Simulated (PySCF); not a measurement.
C$_{3}$H$_{7}$FOSi

```yaml
atoms:
  - { symbol: O, position_ang: [2.2760, 0.3897, -0.8343] }
  - { symbol: Si, position_ang: [1.1439, -0.4642, -0.0521] }
  - { symbol: C, position_ang: [-0.5667, -0.7497, -0.8646] }
  - { symbol: C, position_ang: [-1.2882, 0.0298, 0.2579] }
  - { symbol: C, position_ang: [-0.0783, 0.5543, 1.0485] }
  - { symbol: F, position_ang: [0.0756, 1.9300, 0.8759] }
  - { symbol: H, position_ang: [2.1230, 1.2991, -1.0867] }
  - { symbol: H, position_ang: [1.8780, -1.5649, 0.5417] }
  - { symbol: H, position_ang: [-0.6971, -0.2820, -1.8396] }
  - { symbol: H, position_ang: [-0.9149, -1.7752, -0.9573] }
  - { symbol: H, position_ang: [-1.9038, -0.6210, 0.8754] }
  - { symbol: H, position_ang: [-1.9073, 0.8458, -0.1106] }
  - { symbol: H, position_ang: [-0.1446, 0.4088, 2.1281] }
```

Geometry: GFN2-xTB.

Level of theory: PBE0/pcSseg-1, SCF density, gas phase, non-relativistic in PySCF.

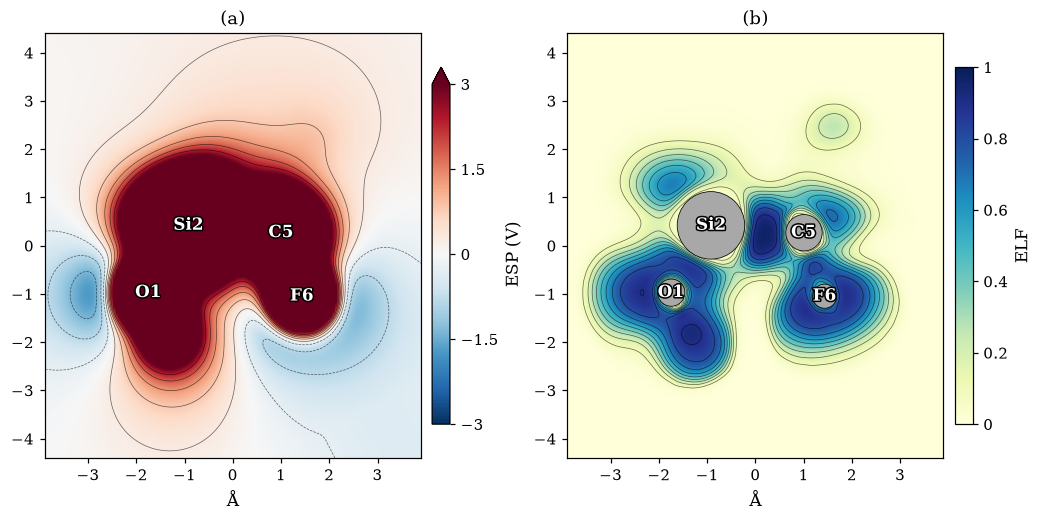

Figure 1. (a) molecular electrostatic potential; (b) ELF on the plane of atoms O1, Si2 and C5. Grey discs cover the atomic cores in the ELF map.

Question: Read the bonding off the picture.

Answer: The plane passes through O, Si, C and F nuclei.
C–F (1.39 Å): the ELF peaks at about 0.80 between the atoms: a polar covalent bond.
Si–O (1.62 Å): the ELF peaks at about 0.85 between the atoms: a polar covalent bond.
C–Si (1.93 Å): the ELF peaks at about 0.95 between the atoms (a shared electron pair).
The ELF also peaks beside F6 and O1, away from the bonds: lone-pair regions.
In this plane, outside the dense part of the molecule, the potential is most negative (−1.7 V) near O1.

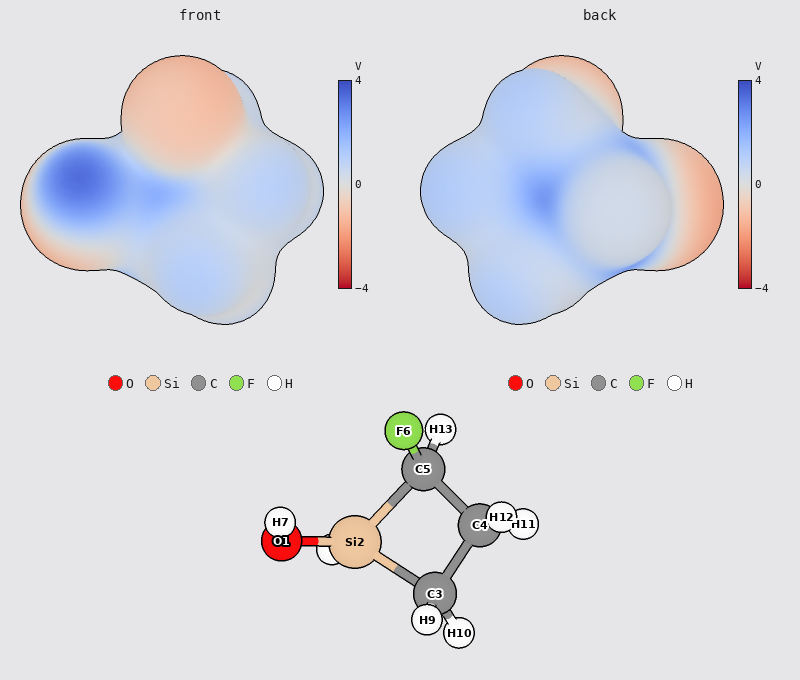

Figure 2. The molecular electrostatic potential painted on the density surface at 0.004 e/bohr³, seen from the front and from behind; red is negative and blue positive. The bare structure is drawn below in the same view.

Question: Which sites attract a positive test charge, and which a negative one?

Answer: A positive charge is drawn to the negative regions and a negative charge to the positive ones. The most negative region (about −1.5 V, or −35 kcal/mol for a unit charge) lies over O1, the most positive (about +3.2 V, or +74 kcal/mol for a unit charge) over H7. O1 is a likely acceptor of a hydrogen bond.

Time and hardware: the PBE0/pcSseg-1 NMR shielding run behind this (13 atoms in its input) took 18 s of wall time on one thread of Arm Neoverse V1, with a peak memory of 0.7 GiB. The host was shared, so the time is rough.
